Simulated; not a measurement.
# States layer by layer in Ti₂CO₂ MXene under 2H-WOSe

The density of states of Ti₂CO₂ MXene under 2H-WOSe, projected onto the atoms of each layer (PBE-D3(BJ), 30 × 30 k-points in the plane). Symbols along the top name the layers, the dashed line is the Fermi level. The brightest or darkest 1 % of values share one colour.

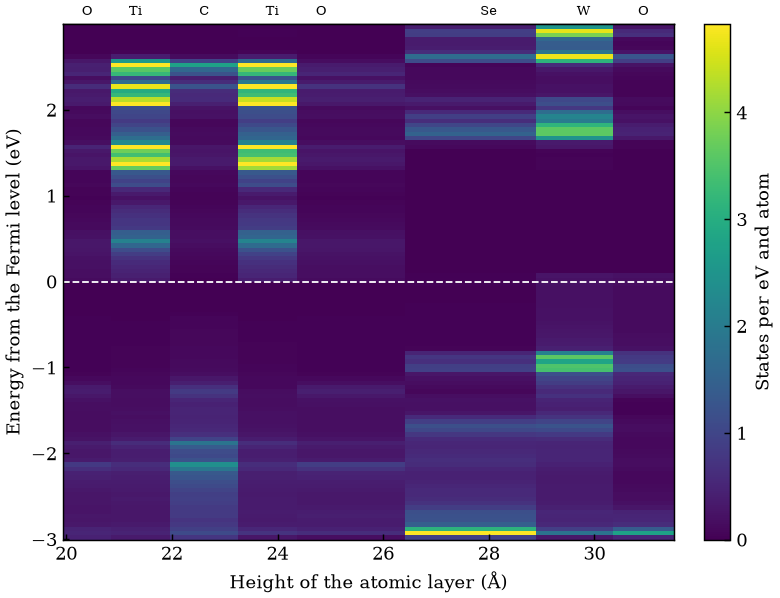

Within 1 eV of the Fermi level the Ti layer at 23.9 Å has the most states, 0.45 per eV and atom, and several layers, among them the C one at 22.6 Å, the fewest, 0.08. Spin–orbit coupling is left out. Both sheets share one cell in the plane, so at least one of them is strained.

Values given without a source come from calculations.

Measured cost: 1.8 min on 4 threads of Arm Neoverse V1, shared host (SCF, bands and DOS, PBE-D3(BJ), Ti2WCSeO3, 8 atoms, k-mesh 30×30×1, cutoff 420 eV).
